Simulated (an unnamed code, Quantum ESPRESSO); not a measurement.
**TbAl (Pm-3m): electron-phonon coupling**

How strong is the electron-phonon coupling in TbAl (Pm-3m)?

Main program and level: Quantum ESPRESSO 7.5; DFT PBEsol, scalar-relativistic, plane waves, PseudoDojo norm-conserving, 4f in core pseudopotentials.

## 1. Set-up

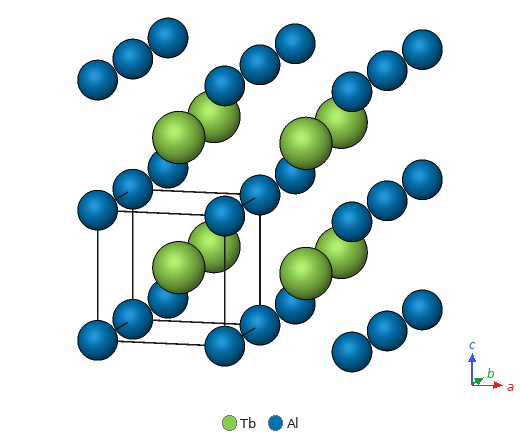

The cell as given, slightly off an axis (terbium green, aluminium blue). 2×2×2 cells are drawn. Some periodic images of atoms are drawn too.

Structure file:

```
CELL_PARAMETERS angstrom
3.60177 0.00000 0.00000
0.00000 3.60177 0.00000
0.00000 0.00000 3.60177
ATOMIC_POSITIONS crystal
Tb 0.50000 0.50000 0.50000
Al 0.00000 0.00000 0.00000
```

## 2. A probe with smearing

Before anything dear is run, a loose run with smearing shows whether this is a metal and how far the cell is from rest.

File probe.in:

```
&CONTROL
  calculation = 'scf'
  prefix      = 'x'
  outdir      = './tmp'
  pseudo_dir  = './pseudo'
  tprnfor     = .true.
  tstress     = .true.
  verbosity   = 'high'
/
&SYSTEM
  ibrav       = 1
  celldm(1)   = 6.80636075
  nat         = 2
  ntyp        = 2
  ecutwfc     = 42.0
  input_dft   = 'pbesol'
  occupations = 'smearing'
  smearing    = 'gaussian'
  degauss     = 0.01
/
&ELECTRONS
  conv_thr         = 1.0d-07
  mixing_beta      = 0.7
  electron_maxstep = 100
/
ATOMIC_SPECIES
 Tb    158.9254  Tb.upf
 Al     26.9815  Al.upf
ATOMIC_POSITIONS crystal
 Tb     0.500000000   0.500000000   0.500000000
 Al     0.000000000   0.000000000   0.000000000
K_POINTS automatic
 6 6 6 0 0 0
```

Command:

```bash
$ OMP_NUM_THREADS=1 mpirun -n 4 pw.x -nk 4 -in probe.in > probe.out
```

The program printed:

```text
[banners, grids, parts of the stress and lines that vanish by symmetry left out]
Program PWSCF v.7.5
     IMPORTANT: XC functional enforced from input :
     Exchange-correlation= PBESOL
                           (   1   4  10   8   0   0   0)
[...]
kinetic-energy cutoff     =      42.0000  Ry
     charge density cutoff     =     168.0000  Ry
     scf convergence threshold =      1.0E-07
[...]
Exchange-correlation= PBESOL
                           (   1   4  10   8   0   0   0)
[...]
48 Sym. Ops., with inversion, found
[...]
(     0          1          0      )
                  (     0          0          1      )
[...]
(  0.0000000  1.0000000  0.0000000 )
                  (  0.0000000  0.0000000  1.0000000 )
[...]
(     0         -1          0      )
[...]
(  0.0000000 -1.0000000  0.0000000 )
[...]
(     0          0          1      )
                  (     1          0          0      )
[...]
( -1.0000000  0.0000000  0.0000000 )
                  (  0.0000000  1.0000000  0.0000000 )
[...]
number of k points=    20  Gaussian smearing, width (Ry)=  0.0100
[...]
End of self-consistent calculation
[...]
the Fermi energy is     9.8140 ev
!    total energy              =     -89.79891960 Ry
[...]
convergence has been achieved in   6 iterations
[...]
atom    1 type  1   force =     0.00000000    0.00000000    0.00000000
     atom    2 type  2   force =     0.00000000    0.00000000    0.00000000
[...]
Total force =     0.000000     Total SCF correction =     0.000000
[...]
total   stress  (Ry/bohr**3)                   (kbar)     P=      -25.30
[...]
XML data file, charge density, pseudopotentials, collected wavefunctions

   JOB DONE.
```

It took 3 s on 4 MPI ranks of Arm Neoverse N1, shared host; 11 s of CPU time.

This step gave:

```
volume per atom   : 23.36 Å³
pressure          : -2.530 GPa
gap on the k-mesh : 0 eV
```

No gap opens on this mesh, so smearing is kept; the start stands at -2.5 GPa.

## 3. Relaxing the cell and atoms

Frequencies change by per cents with a per cent of volume, so the structure is first brought to rest at this level of theory.

File relax.in:

```
&CONTROL
  calculation   = 'vc-relax'
  prefix        = 'x'
  outdir        = './tmp'
  pseudo_dir    = './pseudo'
  tprnfor       = .true.
  tstress       = .true.
  forc_conv_thr = 2.0d-05
  etot_conv_thr = 1.0d-07
  nstep         = 40
/
&SYSTEM
  ibrav       = 1
  celldm(1)   = 6.80636075
  nat         = 2
  ntyp        = 2
  ecutwfc     = 42.0
  input_dft   = 'pbesol'
  occupations = 'smearing'
  smearing    = 'mp'
  degauss     = 0.02
/
&ELECTRONS
  conv_thr         = 1.0d-11
  mixing_beta      = 0.7
  electron_maxstep = 100
/
&IONS
/
&CELL
  press_conv_thr = 0.1
/
ATOMIC_SPECIES
 Tb    158.9254  Tb.upf
 Al     26.9815  Al.upf
ATOMIC_POSITIONS crystal
 Tb     0.500000000   0.500000000   0.500000000
 Al     0.000000000   0.000000000   0.000000000
K_POINTS automatic
 8 8 8 0 0 0
```

Command:

```bash
$ OMP_NUM_THREADS=1 mpirun -n 4 pw.x -nk 4 -in relax.in > relax.out
```

The program printed:

```text
[banners, grids, parts of the stress and lines that vanish by symmetry left out]
[banner, memory and clock lines left out]
Program PWSCF v.7.5

[...]
Exchange-correlation= PBESOL
                           (   1   4  10   8   0   0   0)
[...]
kinetic-energy cutoff     =      42.0000  Ry
     charge density cutoff     =     168.0000  Ry
     scf convergence threshold =      1.0E-11
[...]
energy convergence thresh.=      1.0E-07
     force convergence thresh. =      2.0E-05
     press convergence thresh. =      1.0E-01
     Exchange-correlation= PBESOL
                           (   1   4  10   8   0   0   0)
[...]
48 Sym. Ops., with inversion, found
[...]
number of k points=    35  Methfessel-Paxton smearing, width (Ry)=  0.0200
[...]
End of self-consistent calculation
[...]
the Fermi energy is     9.7947 ev
!    total energy              =     -89.79936986 Ry
[...]
convergence has been achieved in   9 iterations
[...]
atom    1 type  1   force =     0.00000000    0.00000000    0.00000000
     atom    2 type  2   force =     0.00000000    0.00000000    0.00000000
     Total force =     0.000000     Total SCF correction =     0.000000
[...]
total   stress  (Ry/bohr**3)                   (kbar)     P=      -24.87
[...]
number of bfgs steps    =   0
[...]
CELL_PARAMETERS (alat=  6.80636075)
[...]
ATOMIC_POSITIONS (crystal)
Tb               0.5000000000        0.5000000000        0.5000000000
Al               0.0000000000        0.0000000000        0.0000000000
[...]
New effective cutoffs (rho, wfc):  169.31   42.35
[...]
End of self-consistent calculation
[...]
the Fermi energy is     9.9421 ev
!    total energy              =     -89.79993259 Ry
[...]
convergence has been achieved in   5 iterations
[...]
atom    1 type  1   force =     0.00000000    0.00000000    0.00000000
     atom    2 type  2   force =     0.00000000    0.00000000    0.00000000
     Total force =     0.000000     Total SCF correction =     0.000000
[...]
total   stress  (Ry/bohr**3)                   (kbar)     P=      -16.62
[...]
number of bfgs steps    =   1
[...]
CELL_PARAMETERS (alat=  6.80636075)
[...]
ATOMIC_POSITIONS (crystal)
Tb               0.5000000000        0.5000000000        0.5000000000
Al               0.0000000000        0.0000000000        0.0000000000
[...]
New effective cutoffs (rho, wfc):  171.48   42.90
[...]
End of self-consistent calculation
[...]
the Fermi energy is    10.1661 ev
!    total energy              =     -89.80033917 Ry
[...]
convergence has been achieved in   8 iterations
[...]
atom    1 type  1   force =     0.00000000    0.00000000    0.00000000
     atom    2 type  2   force =     0.00000000    0.00000000    0.00000000
     Total force =     0.000000     Total SCF correction =     0.000000
[...]
total   stress  (Ry/bohr**3)                   (kbar)     P=       -3.41
[...]
number of bfgs steps    =   2
[...]
CELL_PARAMETERS (alat=  6.80636075)
[...]
ATOMIC_POSITIONS (crystal)
[...]
New effective cutoffs (rho, wfc):  172.04   43.04
[...]
End of self-consistent calculation
[...]
the Fermi energy is    10.2236 ev
!    total energy              =     -89.80035596 Ry
[...]
convergence has been achieved in   7 iterations
[...]
atom    1 type  1   force =     0.00000000    0.00000000    0.00000000
     atom    2 type  2   force =     0.00000000    0.00000000    0.00000000
     Total force =     0.000000     Total SCF correction =     0.000000
[...]
total   stress  (Ry/bohr**3)                   (kbar)     P=        0.12
[...]
number of bfgs steps    =   3
[...]
CELL_PARAMETERS (alat=  6.80636075)
[...]
ATOMIC_POSITIONS (crystal)
[...]
New effective cutoffs (rho, wfc):  172.03   43.03
[...]
End of self-consistent calculation
[...]
the Fermi energy is    10.2217 ev
!    total energy              =     -89.80035598 Ry
[...]
convergence has been achieved in   5 iterations
[...]
atom    1 type  1   force =     0.00000000    0.00000000    0.00000000
     atom    2 type  2   force =     0.00000000    0.00000000    0.00000000
     Total force =     0.000000     Total SCF correction =     0.000000
[...]
total   stress  (Ry/bohr**3)                   (kbar)     P=       -0.00
[...]
bfgs converged in   5 scf cycles and   4 bfgs steps
[...]
End of BFGS Geometry Optimization
     Final enthalpy           =     -89.8003559821 Ry
     File ./tmp/x.bfgs deleted, as requested
[...]
CELL_PARAMETERS (alat=  6.80636075)
[...]
ATOMIC_POSITIONS (crystal)
Tb               0.5000000000        0.5000000000        0.5000000000
Al               0.0000000000        0.0000000000        0.0000000000
[...]
Final scf calculation at the relaxed structure.
[...]
kinetic-energy cutoff     =      42.0000  Ry
     charge density cutoff     =     168.0000  Ry
     scf convergence threshold =      1.0E-13
[...]
press convergence thresh. =      1.0E-01
     Exchange-correlation= PBESOL
                           (   1   4  10   8   0   0   0)
[...]
48 Sym. Ops., with inversion, found
[...]
number of k points=    35  Methfessel-Paxton smearing, width (Ry)=  0.0200
[...]
c_bands:  1 eigenvalues not converged
[...]
End of self-consistent calculation
[...]
the Fermi energy is    10.2217 ev
!    total energy              =     -89.80006393 Ry
[...]
convergence has been achieved in  10 iterations
[...]
atom    1 type  1   force =     0.00000000    0.00000000    0.00000000
     atom    2 type  2   force =     0.00000000    0.00000000    0.00000000
     Total force =     0.000000     Total SCF correction =     0.000000
[...]
total   stress  (Ry/bohr**3)                   (kbar)     P=       -1.29
[...]
XML data file, charge density, pseudopotentials, collected wavefunctions
```

Wall time 22 s (4 MPI ranks).

Step by step:

| step | energy less that of the first step (eV) | largest force (eV/Å) | pressure (GPa) | volume (Å³) |
| --- | --- | --- | --- | --- |
| 1 | 0.0000 | 0.0000 | -2.49 | 46.72 |
| 2 | -0.0077 | 0.0000 | -1.66 | 46.13 |
| 3 | -0.0132 | 0.0000 | -0.34 | 45.26 |
| 4 | -0.0134 | 0.0000 | 0.01 | 45.04 |
| 5 | -0.0134 | 0.0000 | 0.00 | 45.05 |
| 6 | -0.0094 | 0.0000 | -0.13 | 45.05 |

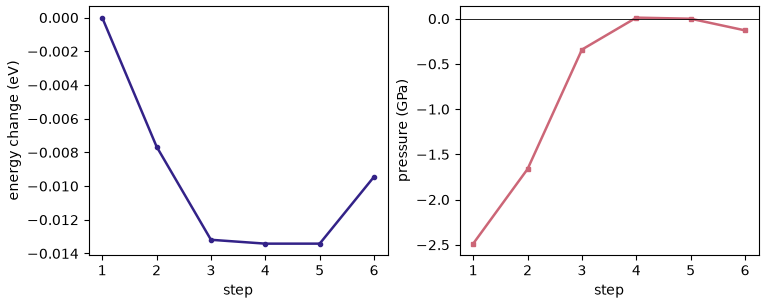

Energy and pressure along the relaxation.

```csv
"conventional cell, symmetrised",before,after,change
a (Å),3.602,3.558,-1.2 %
b (Å),3.602,3.558,-1.2 %
c (Å),3.602,3.558,-1.2 %
volume (Å³/atom),23.36,22.52,-3.6 %
```

Final coordinates:

```
Tb Al
1.0
     3.55809    0.00000    0.00000
     0.00000    3.55809    0.00000
     0.00000    0.00000    3.55809
Tb Al
1 1
Direct
  0.50000 0.50000 0.50000
  0.00000 0.00000 0.00000
```

The last row of the table of steps is pw.x's closing run on a basis chosen anew for the final cell, so its energy can jump.

Numbers from this step:

```yaml
volume_per_atom: 22.52 Å³
pressure: -0.129 GPa
```

The volume changes by -3.6 % from the cell with which this run began.

## 4. Ground state

The response is built on this ground state, so it is converged far tighter than an energy would need. Smearing stays on, as the first look found no gap above 0.3 eV.

File scf.in:

```
&CONTROL
  calculation = 'scf'
  prefix      = 'x'
  outdir      = './tmp'
  pseudo_dir  = './pseudo'
  tprnfor     = .true.
  tstress     = .true.
/
&SYSTEM
  ibrav       = 1
  celldm(1)   = 6.72381651
  nat         = 2
  ntyp        = 2
  ecutwfc     = 42.0
  input_dft   = 'pbesol'
  occupations = 'smearing'
  smearing    = 'mp'
  degauss     = 0.02
/
&ELECTRONS
  conv_thr         = 1.0d-12
  mixing_beta      = 0.7
  electron_maxstep = 100
/
ATOMIC_SPECIES
 Tb    158.9254  Tb.upf
 Al     26.9815  Al.upf
ATOMIC_POSITIONS crystal
 Tb     0.500000000   0.500000000   0.500000000
 Al     0.000000000   0.000000000   0.000000000
K_POINTS automatic
 8 8 8 0 0 0
```

Command:

```bash
$ OMP_NUM_THREADS=1 mpirun -n 4 pw.x -nk 4 -in scf.in > scf.out
```

The program printed:

```text
[banners, grids, parts of the stress and lines that vanish by symmetry left out]
[banner, memory and clock lines left out]
Program PWSCF v.7.5

[...]
Exchange-correlation= PBESOL
                           (   1   4  10   8   0   0   0)
[...]
kinetic-energy cutoff     =      42.0000  Ry
     charge density cutoff     =     168.0000  Ry
     scf convergence threshold =      1.0E-12
[...]
Exchange-correlation= PBESOL
                           (   1   4  10   8   0   0   0)
[...]
48 Sym. Ops., with inversion, found
[...]
number of k points=    35  Methfessel-Paxton smearing, width (Ry)=  0.0200
[...]
End of self-consistent calculation
[...]
the Fermi energy is    10.2217 ev
!    total energy              =     -89.80006393 Ry
[...]
convergence has been achieved in   9 iterations
[...]
atom    1 type  1   force =     0.00000000    0.00000000    0.00000000
     atom    2 type  2   force =     0.00000000    0.00000000    0.00000000
     Total force =     0.000000     Total SCF correction =     0.000000
[...]
total   stress  (Ry/bohr**3)                   (kbar)     P=       -1.29
[...]
XML data file, charge density, pseudopotentials, collected wavefunctions
```

Elapsed: 5 s, on 4 MPI ranks.

The cell stands at -0.13 GPa, close enough for phonons.

## 5. Levels on a dense mesh

The coupling is a sum over pairs of states at the Fermi level and needs a much denser mesh than the density does.

scf_fit.in, as its differences from scf.in of step 4:

```diff
@@ -18,5 +18,6 @@
   degauss     = 0.02
+  la2F        = .true.
 /
 &ELECTRONS
-  conv_thr         = 1.0d-12
+  conv_thr         = 1.0d-10
   mixing_beta      = 0.7
@@ -31,2 +32,2 @@
 K_POINTS automatic
- 8 8 8 0 0 0
+ 16 16 16 0 0 0
```

Command:

```bash
$ OMP_NUM_THREADS=1 mpirun -n 4 pw.x -nk 4 -in scf_fit.in > scf_fit.out
```

The program printed:

```text
[banners, grids, parts of the stress and lines that vanish by symmetry left out]
[banner, memory and clock lines left out]
Program PWSCF v.7.5

[...]
Exchange-correlation= PBESOL
                           (   1   4  10   8   0   0   0)
[...]
kinetic-energy cutoff     =      42.0000  Ry
     charge density cutoff     =     168.0000  Ry
     scf convergence threshold =      1.0E-10
[...]
Exchange-correlation= PBESOL
                           (   1   4  10   8   0   0   0)
[...]
48 Sym. Ops., with inversion, found
[...]
number of k points=   165  Methfessel-Paxton smearing, width (Ry)=  0.0200
[...]
End of self-consistent calculation
[...]
the Fermi energy is    10.2213 ev
!    total energy              =     -89.79987284 Ry
[...]
convergence has been achieved in   8 iterations
[...]
atom    1 type  1   force =     0.00000000    0.00000000    0.00000000
     atom    2 type  2   force =     0.00000000    0.00000000    0.00000000
     Total force =     0.000000     Total SCF correction =     0.000000
[...]
total   stress  (Ry/bohr**3)                   (kbar)     P=       -0.67
[...]
XML data file, charge density, pseudopotentials, collected wavefunctions
```

Elapsed: 16 s, on 4 MPI ranks; 65 s of CPU time.

Numbers from this step:

```yaml
pressure: -0.067 GPa
```

## 6. Ground state

The run on the dense mesh left its levels for the electron-phonon sums; ph.x needs the ground state on the coarse mesh, so pw.x runs once more in the same folder.

scf.in is that of step 4.

Command:

```bash
$ OMP_NUM_THREADS=1 mpirun -n 4 pw.x -nk 4 -in scf.in > scf.out
```

The program printed:

```text
[banners, grids, parts of the stress and lines that vanish by symmetry left out]
[banner, memory and clock lines left out]
Program PWSCF v.7.5

[...]
Exchange-correlation= PBESOL
                           (   1   4  10   8   0   0   0)
[...]
kinetic-energy cutoff     =      42.0000  Ry
     charge density cutoff     =     168.0000  Ry
     scf convergence threshold =      1.0E-12
[...]
Exchange-correlation= PBESOL
                           (   1   4  10   8   0   0   0)
[...]
48 Sym. Ops., with inversion, found
[...]
number of k points=    35  Methfessel-Paxton smearing, width (Ry)=  0.0200
[...]
End of self-consistent calculation
[...]
the Fermi energy is    10.2217 ev
!    total energy              =     -89.80006393 Ry
[...]
convergence has been achieved in   9 iterations
[...]
atom    1 type  1   force =     0.00000000    0.00000000    0.00000000
     atom    2 type  2   force =     0.00000000    0.00000000    0.00000000
     Total force =     0.000000     Total SCF correction =     0.000000
[...]
total   stress  (Ry/bohr**3)                   (kbar)     P=       -1.29
[...]
XML data file, charge density, pseudopotentials, collected wavefunctions
```

It took 4.8 s on 4 MPI ranks; 19 s of CPU time.

Numbers from this step:

- pressure: -0.129 GPa

(Continued in part 2 of 4.)

[Host names and launcher messages were left out of these logs when they were recorded.]

[Logs are printed without paths, hosts, clocks, repeated set-up lines and the standing remarks that a program may print on its own settings, such as how far it seeks lower states.]

[Hosts, paths, dates, database ids (printed as entryN), source tags and the programs' standing remarks are cut or masked in the printed files.]
